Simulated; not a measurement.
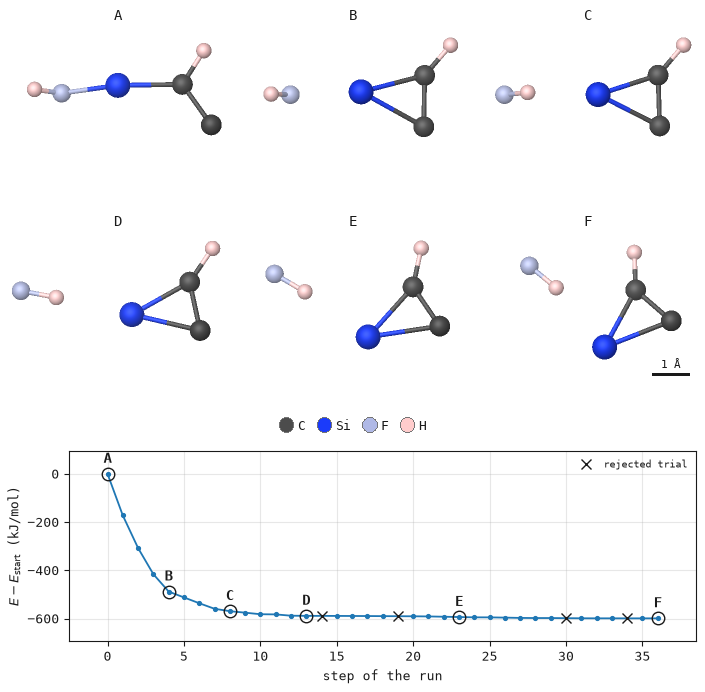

Frames of a relaxation of C2H2FSi (charge −1), marked on the history of the run. A ball-and-stick model, seen face on.



These are results of an electronic-structure code, RKS PBE-D4/def2-SVPD, not measurements. (force threshold 0.03 eV/Å; at most 250 steps)

**Describe the path.**

The atom that moves furthest after the best rigid fit is the Si atom (1.65 Å). Largest moves by element: Si 1.65 Å, H 1.43 Å, F 0.91 Å, C 0.45 Å. Near-neighbour distances that change, for instance: F–Si 1.688 → 3.233 Å, C–Si 2.768 → 1.943 Å, C–Si 1.753 → 1.842 Å, F–H 0.910 → 0.997 Å. Bonds break, among them: F–Si (1.69 → 3.23 Å). Among the angles between lasting bonds that change: C–C–Si 122.5° → 72.9°, Si–C–H 123.0° → 150.6°, C–C–H 110.0° → 136.5°. Over 32 accepted moves (36 points after the start) the energy falls by 599.0 kJ/mol. The largest force component goes from 5.3 to 0.016 eV/Å. The line search rejected the trial steps at points 14, 19, 30, 34 of the run, counted from 0. Cost: 56 s on 2 threads of Intel Xeon Platinum 8259CL @ 2.50GHz (shared host). From step 0 to 4: the Si atom moves most (0.73 Å), energy −488.0 kJ/mol. From step 4 to 8: an H atom moves most (0.60 Å), energy −81.3 kJ/mol. From step 8 to 13: the Si atom moves most (0.65 Å), energy −19.4 kJ/mol. From step 13 to 23: an H atom moves most (0.77 Å), energy −4.95 kJ/mol. From step 23 to 36: an H atom moves most (0.63 Å), energy −5.41 kJ/mol.
